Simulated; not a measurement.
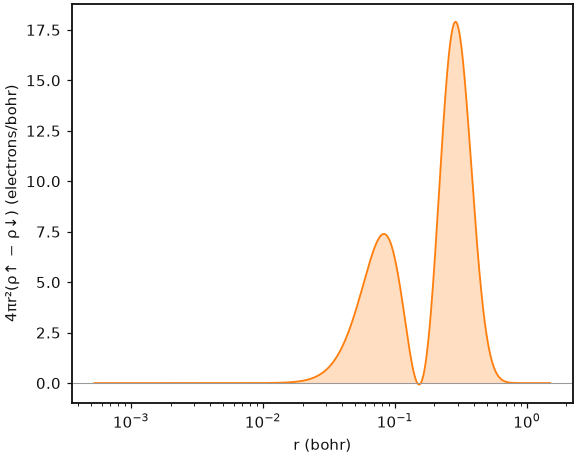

The americium ion Am⁵³⁺; electrons: [Kr] 4d6 (high spin). Method: scalar-relativistic Kohn-Sham, r2SCAN, spin-polarised, spherical densities, finite nucleus; computed with the in-house radial solver.

The plot shows the radial spin density.

Describe it and give its main numbers.

The curve integrates to 4 unpaired electrons, held by 4d (+4). Its largest value, 17.9 electrons/bohr, lies near r = 0.29 bohr. Regions of the opposite sign are negligible.

Timing: the run behind this took 0.22 s on one thread (processor not recorded).
